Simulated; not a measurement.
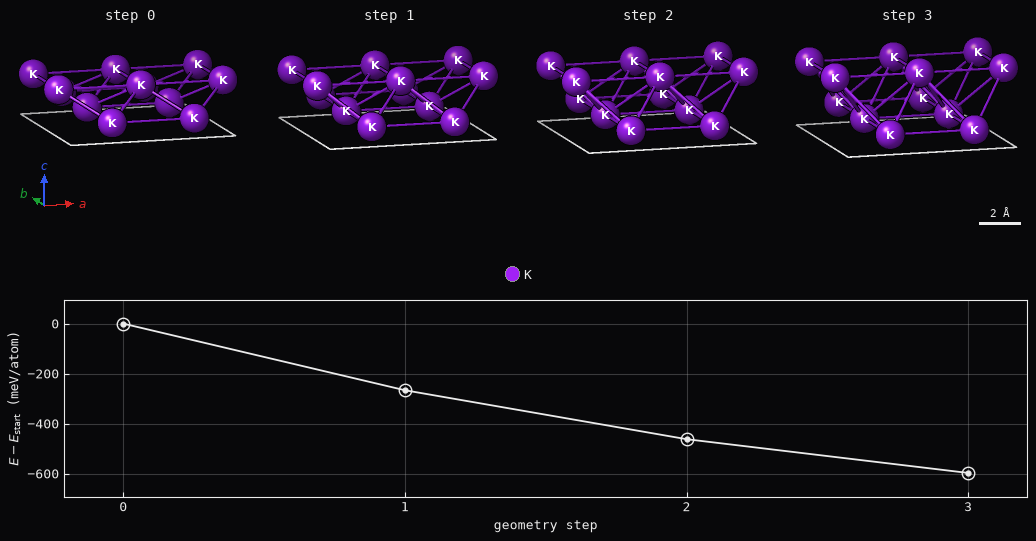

Frames of a relaxation of a free-standing layer of K (a generated structure, set up in P4/nmm) (coarse preliminary run), marked on the history of the run. The picture is a ball-and-stick view of the 2 × 2 repeat of the cell, outlined in the plane, without the vacuum, seen slightly off an axis.

These are results of DFT PBE, scalar-relativistic, plane waves, PAW, not measurements. Settings: plane-wave cutoff 420 eV; k-point mesh 4 × 4 × 1; occupations gaussian; smearing width 0.1 eV; no spin polarisation; cell and atoms relaxed; force threshold 0.04 eV/Å; at most 70 steps.

Describe the path.

The run failed before the relaxation converged. Over 3 geometry steps the energy falls by 597 meV per atom. Largest force component: 1.3 eV/Å at the start, 0.51 eV/Å at the end. The largest moves relative to the cell and the layer's centre, 0.58 Å, are those of K atoms. In the plane the drawn cell goes a 8.400 → 8.605 Å (+2.4 %), b 8.400 → 8.605 Å (+2.4 %). Near-neighbour distances that change, for instance: K–K 3.279 → 3.975 Å, K–K 4.200 → 4.303 Å. The program noted that it reset the height of the cell. The run took 23 s on 1 thread of Arm Neoverse N1, with other jobs on the host, peak memory 0.45 GiB. From step 0 to 1: K atoms move most (0.19 Å), energy −266 meV per atom. From step 1 to 2: K atoms move most (0.19 Å), energy −196 meV per atom. From step 2 to 3: K atoms move most (0.20 Å), energy −135 meV per atom.

| step | E − E(0), meV/atom | largest force component, eV/Å |
| --- | --- | --- |
| 0 | 0.00 | 1.3040 |
| 1 | -266.43 | 1.0554 |
| 2 | -462.17 | 0.7778 |
| 3 | -597.24 | 0.5103 |

Limits of the set-up: the k-point mesh is coarse for a cell with partly filled bands.
